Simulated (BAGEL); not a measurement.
**C3HNS (SMILES N#CC=C=S): HF/6-31G(d) (density fitting with qzvpp-jkfit, spherical functions)**

Aim: the vertical ionisation energy of C3HNS at HF/6-31G* (density fitting with qzvpp-jkfit, spherical functions), from 2 runs. 

The results are computed with BAGEL 1.2.2.

3 further runs of the same task are left out: 1 that didn't finish, 2 set aside as unsound or not needed.

## 1. The molecule

C3HNS: 6 atoms, total charge 0, spin state singlet. SMILES: `N#CC=C=S`. The shape is that of a GFN2-xTB optimisation.

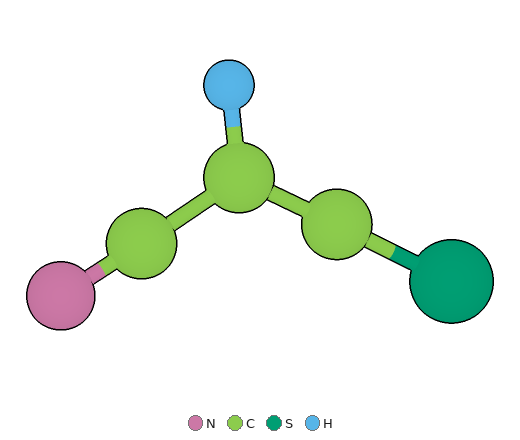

Viewed from a chosen angle; nitrogen pink, carbon green, sulfur teal, hydrogen blue.

## 2. The energy at HF/6-31G(d) (density fitting with qzvpp-jkfit, spherical functions)

Contents of input.json:

```json
{ "bagel" : [

{
  "title" : "molecule",
  "basis" : "6-31gs.json",
  "df_basis" : "qzvpp-jkfit",
  "angstrom" : true,
  "geometry" : [
    { "atom" : "N", "xyz" : [    1.152750,   -1.958900,    0.707720 ] },
    { "atom" : "C", "xyz" : [    0.658840,   -0.939350,    0.532730 ] },
    { "atom" : "C", "xyz" : [    0.063240,    0.317710,    0.344340 ] },
    { "atom" : "C", "xyz" : [   -0.634350,    0.608850,   -0.724800 ] },
    { "atom" : "S", "xyz" : [   -1.451100,    0.933140,   -1.997220 ] },
    { "atom" : "H", "xyz" : [    0.210620,    1.038540,    1.137220 ] }
  ]
},
{
  "title" : "hf",
  "charge" : 0
},
{
  "title" : "print",
  "file" : "orbitals.molden",
  "orbitals" : true
}

]}
```

The basis set 6-31G* is read from a file made from the Basis Set Exchange's data (not shown).

Launch:

```bash
$ BAGEL_NUM_THREADS=1 BAGEL input.json > input.out
```

Log:

```text
* using 1 threads per process

  ===============================================================
  ===============================================================

  *** Geometry ***

  { "atom" : "N", "xyz" : [      2.178382,     -3.701785,      1.337397 ] },
  { "atom" : "C", "xyz" : [      1.245027,     -1.775114,      1.006714 ] },
  { "atom" : "C", "xyz" : [      0.119506,      0.600385,      0.650708 ] },
  { "atom" : "C", "xyz" : [     -1.198748,      1.150560,     -1.369673 ] },
  { "atom" : "S", "xyz" : [     -2.742182,      1.763379,     -3.774199 ] },
  { "atom" : "H", "xyz" : [      0.398014,      1.962556,      2.149034 ] },

  Number of auxiliary basis functions:      448

  Since a DF basis is specified, we compute 2- and 3-index integrals:
    o Being stored without compression. Storage requirement is 0.021 GB

  Number of basis functions:       76
  Number of electrons      :       42

    * METHOD: MOLECULE                             0.42

  *** RHF ***

  === Nuclear Repulsion ===
   156.7608609622

      * DIIS with orbital gradients will be used.

  === RHF iteration (6-31gs.json) ===
      0       -565.86120295          0.02011376           0.10
      1       -565.96011086          0.01792527           0.09
      2       -566.07508026          0.00280210           0.09
      3       -566.07950798          0.00123459           0.09
      4       -566.08061429          0.00033622           0.09
      5       -566.08073395          0.00016971           0.10
      6       -566.08075893          0.00007652           0.11
      7       -566.08077057          0.00003240           0.11
      8       -566.08077205          0.00001257           0.11
      9       -566.08077238          0.00000613           0.11
     10       -566.08077241          0.00000430           0.08
     11       -566.08077243          0.00000149           0.08
     12       -566.08077243          0.00000063           0.08
     13       -566.08077244          0.00000037           0.06
     14       -566.08077244          0.00000020           0.06
     15       -566.08077244          0.00000009           0.06
     16       -566.08077244          0.00000005           0.07
     17       -566.08077244          0.00000003           0.07
     18       -566.08077244          0.00000001           0.07
     19       -566.08077244          0.00000001           0.08
    * SCF iteration converged.

    * Permanent dipole moment:
           (    0.616495,    -1.359914,     0.152788) a.u.

    * METHOD: HF                                   2.01

    * METHOD: PRINT                                0.01

  ===============================================================
```

It took 3 s on 1 thread of Intel Xeon at 2.50GHz (Skylake/Cascade Lake), shared host.

## 3. The doublet cation

Contents of input.json:

```json
{ "bagel": [

{
  "title": "molecule",
  "basis": "6-31gs.json",
  "df_basis": "qzvpp-jkfit",
  "angstrom": true,
  "geometry": [
    { "atom": "N", "xyz": [       1.152750,      -1.958900,       0.707720 ] },
    { "atom": "C", "xyz": [       0.658840,      -0.939350,       0.532730 ] },
    { "atom": "C", "xyz": [       0.063240,       0.317710,       0.344340 ] },
    { "atom": "C", "xyz": [      -0.634350,       0.608850,      -0.724800 ] },
    { "atom": "S", "xyz": [      -1.451100,       0.933140,      -1.997220 ] },
    { "atom": "H", "xyz": [       0.210620,       1.038540,       1.137220 ] }
  ]
},

{
  "title": "uhf",
  "charge": 1,
  "nopen": 1
},

{
  "title": "print",
  "file": "orbitals.molden",
  "orbitals": true
}

]}
```

The basis set 6-31G* is read from a file made from the Basis Set Exchange's data (not shown).

Launch:

```bash
$ BAGEL_NUM_THREADS=1 BAGEL input.json > input.out
```

Log:

```text
* using 1 threads per process

  ===============================================================
  ===============================================================

  *** Geometry ***

  { "atom" : "N", "xyz" : [      2.178382,     -3.701785,      1.337397 ] },
  { "atom" : "C", "xyz" : [      1.245027,     -1.775114,      1.006714 ] },
  { "atom" : "C", "xyz" : [      0.119506,      0.600385,      0.650708 ] },
  { "atom" : "C", "xyz" : [     -1.198748,      1.150560,     -1.369673 ] },
  { "atom" : "S", "xyz" : [     -2.742182,      1.763379,     -3.774199 ] },
  { "atom" : "H", "xyz" : [      0.398014,      1.962556,      2.149034 ] },

  Number of auxiliary basis functions:      448

  Since a DF basis is specified, we compute 2- and 3-index integrals:
    o Being stored without compression. Storage requirement is 0.021 GB

  Number of basis functions:       76
  Number of electrons      :       42

    * METHOD: MOLECULE                             0.49

  *** Open-shell HF ***

  === Nuclear Repulsion ===
   156.7608609622

      * DIIS with orbital gradients will be used.

  === UHF iteration (6-31gs.json) ===
      0       -565.48909712          0.04502585           0.21
      1       -565.57854977          0.04414523           0.20
      2       -565.59226203          0.04367072           0.20
      3       -565.76528547          0.00285742           0.20
      4       -565.76967077          0.00119012           0.19
      5       -565.77186424          0.00058049           0.20
      6       -565.77295398          0.00039148           0.20
      7       -565.77396755          0.00035738           0.20
      8       -565.77599256          0.00025194           0.20
      9       -565.77756816          0.00013757           0.20
     10       -565.77789224          0.00010519           0.16
     11       -565.77815582          0.00009009           0.15
     12       -565.77860450          0.00009177           0.18
     13       -565.77868887          0.00009424           0.15
     14       -565.77874722          0.00008756           0.15
     15       -565.77945473          0.00008349           0.17
     16       -565.77966624          0.00006865           0.15
     17       -565.77970201          0.00002991           0.13
     18       -565.77971250          0.00002184           0.14
     19       -565.77971451          0.00001253           0.16
     20       -565.77971584          0.00000544           0.13
     21       -565.77971617          0.00000307           0.14
     22       -565.77971624          0.00000139           0.15
     23       -565.77971626          0.00000128           0.13
     24       -565.77971628          0.00000113           0.13
     25       -565.77971630          0.00000109           0.17
     26       -565.77971634          0.00000072           0.14
     27       -565.77971635          0.00000053           0.14
     28       -565.77971636          0.00000031           0.13
     29       -565.77971636          0.00000023           0.15
     30       -565.77971636          0.00000018           0.19
     31       -565.77971636          0.00000014           0.19
     32       -565.77971636          0.00000010           0.19
     33       -565.77971637          0.00000006           0.19
     34       -565.77971637          0.00000004           0.19
     35       -565.77971637          0.00000002           0.19
     36       -565.77971637          0.00000002           0.19
     37       -565.77971637          0.00000001           0.19
     38       -565.77971637          0.00000001           0.18
    * SCF iteration converged.

    * S^2 (UHF) is 1.2883

    * Permanent dipole moment:
           (    1.072893,    -1.802093,     0.674719) a.u.

    * METHOD: UHF                                  6.91

    * METHOD: PRINT                                0.01

  ===============================================================
```

Wall time 8.1 s (1 thread of Intel Xeon at 2.50GHz (Skylake/Cascade Lake), shared host).

## 4. Results

Level: HF/6-31G* (density fitting with qzvpp-jkfit, spherical functions).

| quantity | value |
| --- | --- |
| singlet C3HNS: total energy | -566.08077 Eh |
| singlet C3HNS: dipole moment | 3.81 D |
| singlet C3HNS: HOMO energy | -9.62 eV |
| singlet C3HNS: LUMO energy | 0.75 eV |
| singlet C3HNS: HOMO–LUMO gap | 10.37 eV |
| doublet cation: total energy | -565.77972 Eh |
| doublet cation: ⟨S²⟩ | 1.288 |
| vertical ionisation energy (to the doublet cation) | 8.192 eV |

What this shows: Removing an electron at fixed nuclei costs 8.19 eV (790 kJ/mol). The negative HOMO energy of the first species, 9.62 eV, lies 1.43 eV above that difference. ⟨S²⟩ (doublet cation) is 1.29 where a pure doublet has 0.75: the reference is spin-contaminated.
